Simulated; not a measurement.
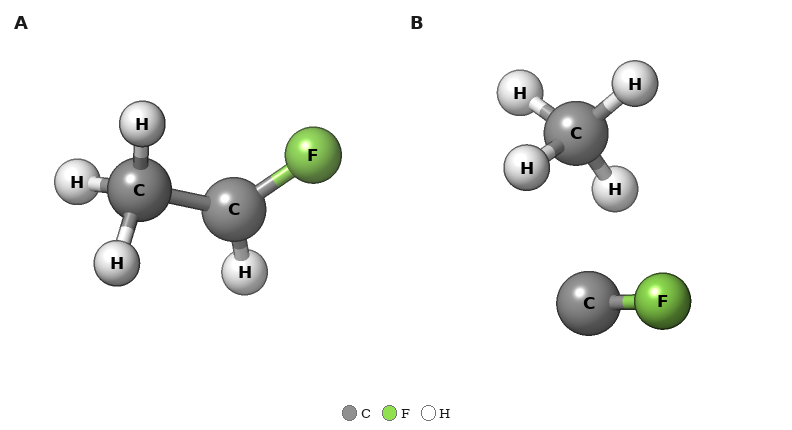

2 stationary structures of one formula. The species has charge +1 and is a spin singlet. Geometries: PBE0-D4/def2-TZVP. Electronic energies: ωB97M-V/def2-TZVPP, without zero-point energy. No frequency run is at hand to confirm each as a minimum. Each is one conformer, not always the lowest.

> Rank them by energy, lowest first.

A is lowest (Cs); B lies 3.463 eV above it (Cs).

Of two timed runs behind this (wB97M-V/def2-TZVPP; inputs of 7 atoms), the shorter needed 4 s of wall time and the longer 4.2 s, on 2 threads of Arm Neoverse V1. The hosts were shared, and the program was a development build.
